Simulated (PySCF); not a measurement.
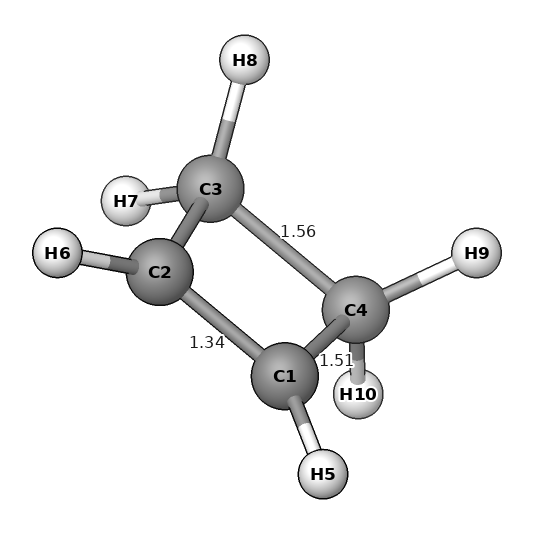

Bond lengths are marked in Å; every bond is drawn as one stick. The computed structure is the end point of a PBE0-D3(BJ)/def2-SVP optimisation. No frequency run is at hand to confirm it as a minimum.

> Which of the marked bonds are single, double, triple or aromatic?

C1–C2 double; C1–C4 single; C3–C4 single.

> Write the SMILES.

C1=CCC1

Time and hardware: the PBE0-D3(BJ)/def2-SVP geometry optimisation behind this (10 atoms in its input) took 6 s of wall time on one thread of Arm Neoverse V1, with a peak memory of 0.35 GiB. The host was shared with other jobs.
